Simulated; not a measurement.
**Zn₂H₂O (charge +1): geometry relaxation**

Zn₂H₂O, charge +1, multiplicity 2, computed with UKS PBE0-D4/def2-TZVPP.

Figures and captions count atoms from 1; the log counts them from 0 in places.

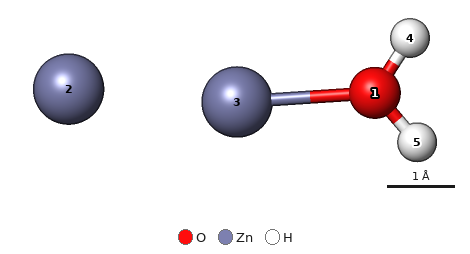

The input geometry (ball-and-stick view, seen on its broad side; atoms are numbered from 1 in the order of the input). Sticks mark near contacts.

## Input
```yaml
crystal:
  periodic: [false, false, false]
  atoms:
    - { symbol: O, position_ang: [1.76265286, -1.6486199, 1.12053161] }
    - { symbol: Zn, position_ang: [-0.9228704, 1.58463158, -0.75840627] }
    - { symbol: Zn, position_ang: [0.36000666, -0.37300863, 0.25046662] }
    - { symbol: H, position_ang: [2.66988831, -1.82425102, 0.79410776] }
    - { symbol: H, position_ang: [1.58630257, -2.30131203, 1.83004028] }
magnetization:
  spin_polarized: true
  initial_magnetization: 1
total_charge: 1
basis:
  gaussian: { orbitals: def2-TZVPP }
hamiltonian:
  xc: pbe0
  dispersion: d4
relax:
  f_tol: 0.002
  max_steps: 150
```

Run on 4 threads of AMD EPYC (Zen 5), 128 GiB of memory available, shared host.

Run as:
```bash
dft run input.yaml --threads 4 --pin off --max-ram 10240MiB --backend cpu --events-out ev --progress --plain --runs-dir out
```

## What the program printed
```
The last accepted step is kept in [file] (removed where the run ends without a failure and the disk answers)
Engine: dft, x86_64-unknown-linux-gnu
Functional definition: PBE0
  parameter a = 0.25
  parameter kappa = 0.804
  parameter beta = 0.06672455060314922
  exchange = (1 - a)*pbe_x(kappa = kappa, mu = beta*pi^2/3) + a*exact_x
  correlation = pbe_c(beta = beta)
1437 factors; their error is unknown
mean field evaluation 1: about -98875.6553 eV, gradient 7.6e1 eV
mean field evaluation 2: about -98583.0656 eV, gradient 1.6e2 eV
mean field evaluation 4: about -98895.1251 eV, gradient 3.7e1 eV
mean field evaluation 8: about -98897.8580 eV, gradient 1.1e0 eV
mean field evaluation 16: about -98898.0301 eV, gradient 1.2e-3 eV
mean field -98898.03005321 eV, -3634.4355689631 hartree, gradient 4.0e-5 eV, S^2 0.758234; 0 other end points of the search recorded, 0 dependent functions left out
the calculation of the forces begins
reference -98898.03008628 eV, -3634.4355701784 hartree; 35, 34 occupied and 152, 153 virtual orbitals, 1437 factors
relax step   1: F+E_penalty+E_count = -98898.08064779 eV  Δ(F+E_penalty+E_count) = +0.000e0 eV  max|allowed force component| = 7.415e-1 eV/Å  Δτ_max = 0.0000 Å  (34 SCF iters, accepted)
these checks for a lower state are left out or cut short: starts, cluster_reference, orbital_swaps, neighbouring_geometries, increment
1437 factors; their error is unknown
mean field -98898.04474357 eV, -3634.4361088238 hartree, gradient 1.2e-5 eV, S^2 0.758396; 0 other end points of the search recorded, 0 dependent functions left out
the calculation of the forces begins
reference -98898.04477655 eV, -3634.4361100358 hartree; 35, 34 occupied and 152, 153 virtual orbitals, 1437 factors
relax step   2: F+E_penalty+E_count = -98898.09632147 eV  Δ(F+E_penalty+E_count) = -1.567e-2 eV  max|allowed force component| = 2.781e-1 eV/Å  Δτ_max = 0.0216 Å  (37 SCF iters, accepted)
these checks for a lower state are left out or cut short: starts, cluster_reference, orbital_swaps, neighbouring_geometries, increment
1437 factors; their error is unknown
mean field evaluation 32: about -98898.0467 eV, gradient 2.7e-5 eV
mean field -98898.04674142 eV, -3634.4361822434 hartree, gradient 1.2e-5 eV, S^2 0.758555; 0 other end points of the search recorded, 0 dependent functions left out
the calculation of the forces begins
reference -98898.04677434 eV, -3634.4361834533 hartree; 35, 34 occupied and 152, 153 virtual orbitals, 1437 factors
relax step   3: F+E_penalty+E_count = -98898.09933010 eV  Δ(F+E_penalty+E_count) = -3.009e-3 eV  max|allowed force component| = 3.874e-2 eV/Å  Δτ_max = 0.0254 Å  (37 SCF iters, accepted)
these checks for a lower state are left out or cut short: starts, cluster_reference, orbital_swaps, neighbouring_geometries, increment
1437 factors; their error is unknown
mean field -98898.04706550 eV, -3634.4361941533 hartree, gradient 1.1e-5 eV, S^2 0.758579; 0 other end points of the search recorded, 0 dependent functions left out
the calculation of the forces begins
reference -98898.04709841 eV, -3634.4361953626 hartree; 35, 34 occupied and 152, 153 virtual orbitals, 1437 factors
relax step   4: F+E_penalty+E_count = -98898.09981281 eV  Δ(F+E_penalty+E_count) = -4.827e-4 eV  max|allowed force component| = 1.673e-2 eV/Å  Δτ_max = 0.0134 Å  (36 SCF iters, accepted)
these checks for a lower state are left out or cut short: starts, cluster_reference, orbital_swaps, neighbouring_geometries, increment
1437 factors; their error is unknown
mean field -98898.04825953 eV, -3634.4362380331 hartree, gradient 2.6e-5 eV, S^2 0.758262; 0 other end points of the search recorded, 0 dependent functions left out
the calculation of the forces begins
reference -98898.04829237 eV, -3634.4362392397 hartree; 35, 34 occupied and 152, 153 virtual orbitals, 1437 factors
relax step   5: F+E_penalty+E_count = -98898.10079079 eV  Δ(F+E_penalty+E_count) = -9.780e-4 eV  max|allowed force component| = 4.059e-2 eV/Å  Δτ_max = 0.0732 Å  (37 SCF iters, accepted)
these checks for a lower state are left out or cut short: starts, cluster_reference, orbital_swaps, neighbouring_geometries, increment
1437 factors; their error is unknown
mean field -98898.04816552 eV, -3634.4362345782 hartree, gradient 1.6e-5 eV, S^2 0.758165; 0 other end points of the search recorded, 0 dependent functions left out
the calculation of the forces begins
reference -98898.04819827 eV, -3634.4362357816 hartree; 35, 34 occupied and 152, 153 virtual orbitals, 1437 factors
relax step   6: F+E_penalty+E_count = -98898.10083346 eV  Δ(F+E_penalty+E_count) = -4.267e-5 eV  max|allowed force component| = 1.271e-1 eV/Å  Δτ_max = 0.1054 Å  (36 SCF iters, accepted)
these checks for a lower state are left out or cut short: starts, cluster_reference, orbital_swaps, neighbouring_geometries, increment
1437 factors; their error is unknown
mean field -98898.04875178 eV, -3634.4362561228 hartree, gradient 1.6e-5 eV, S^2 0.758135; 0 other end points of the search recorded, 0 dependent functions left out
the calculation of the forces begins
reference -98898.04878452 eV, -3634.4362573261 hartree; 35, 34 occupied and 152, 153 virtual orbitals, 1437 factors
relax step   7: F+E_penalty+E_count = -98898.10135651 eV  Δ(F+E_penalty+E_count) = -5.231e-4 eV  max|allowed force component| = 3.982e-2 eV/Å  Δτ_max = 0.0212 Å  (35 SCF iters, accepted)
these checks for a lower state are left out or cut short: starts, cluster_reference, orbital_swaps, neighbouring_geometries, increment
1437 factors; their error is unknown
mean field evaluation 64: about -98897.8765 eV, gradient 4.0e-1 eV
mean field -98898.04884581 eV, -3634.4362595785 hartree, gradient 1.2e-5 eV, S^2 0.758129; 0 other end points of the search recorded, 0 dependent functions left out
the calculation of the forces begins
reference -98898.04887855 eV, -3634.4362607816 hartree; 35, 34 occupied and 152, 153 virtual orbitals, 1437 factors
relax step   8: F+E_penalty+E_count = -98898.10142593 eV  Δ(F+E_penalty+E_count) = -6.941e-5 eV  max|allowed force component| = 1.485e-2 eV/Å  Δτ_max = 0.0077 Å  (37 SCF iters, accepted)
these checks for a lower state are left out or cut short: starts, cluster_reference, orbital_swaps, neighbouring_geometries, increment
1437 factors; their error is unknown
mean field -98898.04890837 eV, -3634.4362618773 hartree, gradient 1.1e-5 eV, S^2 0.758116; 0 other end points of the search recorded, 0 dependent functions left out
the calculation of the forces begins
reference -98898.04894110 eV, -3634.4362630801 hartree; 35, 34 occupied and 152, 153 virtual orbitals, 1437 factors
relax step   9: F+E_penalty+E_count = -98898.10144811 eV  Δ(F+E_penalty+E_count) = -2.218e-5 eV  max|allowed force component| = 2.354e-3 eV/Å  Δτ_max = 0.0082 Å  (38 SCF iters, accepted)
these checks for a lower state are left out or cut short: starts, cluster_reference, orbital_swaps, neighbouring_geometries, increment
1437 factors; their error is unknown
mean field -98898.04890209 eV, -3634.4362616464 hartree, gradient 1.2e-5 eV, S^2 0.758116; 0 other end points of the search recorded, 0 dependent functions left out
the calculation of the forces begins
reference -98898.04893481 eV, -3634.4362628491 hartree; 35, 34 occupied and 152, 153 virtual orbitals, 1437 factors
relax step  10: F+E_penalty+E_count = -98898.10145626 eV  Δ(F+E_penalty+E_count) = -8.156e-6 eV  max|allowed force component| = 5.922e-4 eV/Å  Δτ_max = 0.0049 Å  (37 SCF iters, accepted)
these checks for a lower state are left out or cut short: starts, cluster_reference, orbital_swaps, neighbouring_geometries, increment
1437 factors; their error is unknown
mean field -98898.04890619 eV, -3634.4362617972 hartree, gradient 1.1e-5 eV, S^2 0.758116; 0 other end points of the search recorded, 0 dependent functions left out
the calculation of the forces begins
reference -98898.04893891 eV, -3634.4362629998 hartree; 35, 34 occupied and 152, 153 virtual orbitals, 1437 factors
relax step  11: F+E_penalty+E_count = -98898.10146045 eV  Δ(F+E_penalty+E_count) = -4.185e-6 eV  max|allowed force component| = 1.418e-3 eV/Å  Δτ_max = 0.0101 Å  (38 SCF iters, accepted)
1437 factors; their error is unknown
mean field evaluation 96: about -98888.6413 eV, gradient 3.0e1 eV
```

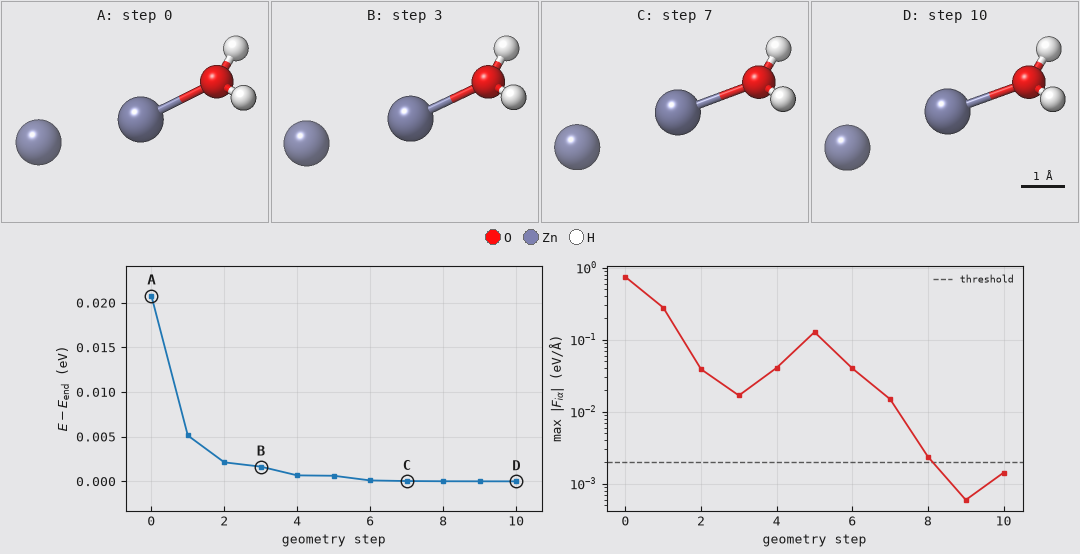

Frames of the relaxation (ball-and-stick view, seen at a tilt) above the curves, on which the letters mark them (the first geometry is step 0 here and step 1 in the log).

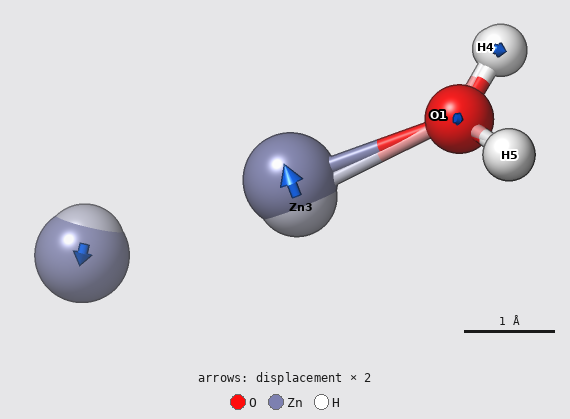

Start (faint) and end (solid) with the displacements as blue arrows, magnified 2 times (ball-and-stick view, seen at a tilt). The two geometries are laid on each other by the best rigid fit. Zn3 moves most after the best rigid fit: 0.20 Å. By element the largest moves are Zn 0.20 Å, H 0.08 Å, O 0.06 Å. Distances before and after: O1–Zn3 2.086 → 2.108 Å, O1–H4 0.980 → 0.963 Å. After 10 geometry steps the energy has fallen by 0.021 eV. Largest force component: 0.74 eV/Å at the start, 0.0014 eV/Å at the end. (Atoms are counted from 1 in the order of the input.)

```
mean field -98898.04890619 eV, -3634.4362617972 hartree, gradient 5.0e-5 eV, S^2 0.758116; 1 other end points of the search recorded, 0 dependent functions left out
the calculation of the forces begins
reference -98898.04893891 eV, -3634.4362629998 hartree; 35, 34 occupied and 152, 153 virtual orbitals, 1437 factors
Total energy: -98898.10149317 eV, -3634.4381943331 hartree
Atom 0 at     1.771493    -1.701416     1.100346 Å, force     0.000527    -0.000311     0.000709 eV/Å
Atom 1 at    -1.050206     1.566434    -0.780982 Å, force     0.000189    -0.000185     0.000185 eV/Å
Atom 2 at     0.508716    -0.236779     0.261226 Å, force     0.000050    -0.000287    -0.000060 eV/Å
Atom 3 at     2.678193    -1.890520     0.834950 Å, force    -0.001369    -0.000105     0.000584 eV/Å
Atom 4 at     1.547784    -2.300279     1.821200 Å, force     0.000603     0.000888    -0.001419 eV/Å
Dipole moment:     0.559211    -0.646699     0.372786 e Å
```

## Trajectory as extended XYZ (Å, eV, eV/Å), 11 frames, from step=1 to step=11
```
5
Properties=species:S:1:pos:R:3:forces:R:3 step=1 energy=-98898.08065
O     1.7627   -1.6486    1.1205    0.6428  -0.7415   0.3423
Zn   -0.9229    1.5846   -0.7584   -0.0907   0.1256  -0.0676
Zn    0.3600   -0.3730    0.2505    0.0417  -0.0670   0.0344
H     2.6699   -1.8243    0.7941   -0.7137   0.1576   0.2440
H     1.5863   -2.3013    1.8300    0.1199   0.5253  -0.5531
5
Properties=species:S:1:pos:R:3:forces:R:3 step=2 energy=-98898.09632
O     1.7647   -1.6653    1.1156    0.2464  -0.2781   0.1414
Zn   -0.9365    1.6002   -0.7645   -0.0491   0.0620  -0.0349
Zn    0.3649   -0.3747    0.2495    0.0082  -0.0114   0.0067
H     2.6678   -1.8269    0.8058   -0.2074   0.0677   0.0436
H     1.5951   -2.2959    1.8305    0.0019   0.1598  -0.1568
5
Properties=species:S:1:pos:R:3:forces:R:3 step=3 energy=-98898.09933
O     1.7719   -1.6729    1.1203    0.0134  -0.0298   0.0096
Zn   -0.9551    1.6139   -0.7752   -0.0101   0.0037  -0.0046
Zn    0.3728   -0.3682    0.2520   -0.0092   0.0266  -0.0099
H     2.6689   -1.8350    0.8102    0.0387   0.0151  -0.0314
H     1.5975   -2.3003    1.8295   -0.0328  -0.0156   0.0363
5
Properties=species:S:1:pos:R:3:forces:R:3 step=4 energy=-98898.09981
O     1.7710   -1.6846    1.1139    0.0039  -0.0166   0.0064
Zn   -0.9635    1.6199   -0.7766   -0.0021  -0.0079   0.0012
Zn    0.3754   -0.3629    0.2480    0.0041   0.0167  -0.0027
H     2.6743   -1.8364    0.8154    0.0074   0.0078  -0.0117
H     1.5988   -2.2986    1.8360   -0.0132   0.0000   0.0068
5
Properties=species:S:1:pos:R:3:forces:R:3 step=5 energy=-98898.10079
O     1.7652   -1.7062    1.0993   -0.0171   0.0406  -0.0296
Zn   -0.9971    1.6019   -0.7812   -0.0050   0.0001  -0.0020
Zn    0.4262   -0.3108    0.2565    0.0082  -0.0024   0.0060
H     2.6769   -1.8500    0.8247    0.0188  -0.0133   0.0007
H     1.5848   -2.2974    1.8374   -0.0049  -0.0250   0.0249
5
Properties=species:S:1:pos:R:3:forces:R:3 step=6 energy=-98898.10083
O     1.7762   -1.6903    1.1162    0.0894  -0.1137   0.0453
Zn   -1.0458    1.5694   -0.7954    0.0058  -0.0068   0.0051
Zn    0.4965   -0.2350    0.2772    0.0018  -0.0058   0.0053
H     2.6741   -1.8901    0.8205   -0.1271   0.0264   0.0491
H     1.5551   -2.3166    1.8182    0.0300   0.0999  -0.1048
5
Properties=species:S:1:pos:R:3:forces:R:3 step=7 energy=-98898.10136
O     1.7689   -1.7023    1.1020    0.0397  -0.0381   0.0204
Zn   -1.0365    1.5757   -0.7879    0.0015  -0.0032   0.0019
Zn    0.4859   -0.2515    0.2691   -0.0024   0.0016   0.0006
H     2.6765   -1.8792    0.8283   -0.0398   0.0081   0.0109
H     1.5611   -2.3053    1.8252    0.0011   0.0316  -0.0338
5
Properties=species:S:1:pos:R:3:forces:R:3 step=8 energy=-98898.10143
O     1.7721   -1.7006    1.1010    0.0056  -0.0116   0.0091
Zn   -1.0398    1.5730   -0.7859    0.0006  -0.0018   0.0011
Zn    0.4901   -0.2487    0.2686    0.0020   0.0019  -0.0021
H     2.6787   -1.8846    0.8308   -0.0149   0.0031   0.0041
H     1.5549   -2.3017    1.8223    0.0066   0.0084  -0.0122
5
Properties=species:S:1:pos:R:3:forces:R:3 step=9 energy=-98898.10145
O     1.7712   -1.7003    1.1024    0.0009   0.0013  -0.0024
Zn   -1.0426    1.5702   -0.7848   -0.0009   0.0003  -0.0001
Zn    0.4967   -0.2442    0.2664    0.0006  -0.0006   0.0007
H     2.6769   -1.8854    0.8307   -0.0002  -0.0014   0.0016
H     1.5537   -2.3030    1.8220   -0.0005   0.0003   0.0001
5
Properties=species:S:1:pos:R:3:forces:R:3 step=10 energy=-98898.10146
O     1.7716   -1.7005    1.1015    0.0002  -0.0003   0.0001
Zn   -1.0453    1.5691   -0.7832   -0.0001  -0.0003   0.0002
Zn    0.5007   -0.2421    0.2643    0.0001   0.0006  -0.0004
H     2.6776   -1.8875    0.8325    0.0003  -0.0001   0.0000
H     1.5514   -2.3016    1.8216   -0.0004   0.0001   0.0001
5
Properties=species:S:1:pos:R:3:forces:R:3 step=11 energy=-98898.10146
O     1.7715   -1.7014    1.1003    0.0005  -0.0003   0.0007
Zn   -1.0502    1.5664   -0.7810    0.0002  -0.0002   0.0002
Zn    0.5087   -0.2368    0.2612    0.0001  -0.0003  -0.0001
H     2.6782   -1.8905    0.8349   -0.0014  -0.0001   0.0006
H     1.5478   -2.3003    1.8212    0.0006   0.0009  -0.0014
```

## Key numbers

```csv
quantity,value
outcome,converged
total energy,−98898.1015 eV
mean-field energy,−98898.0489 eV
⟨S²⟩,0.758
SCF solution under orbital rotations,stable
largest force (length of the vector) at the end,0.002 eV/Å
wall time,19 s (CPU time 70 s)
peak memory,0.69 GiB
```
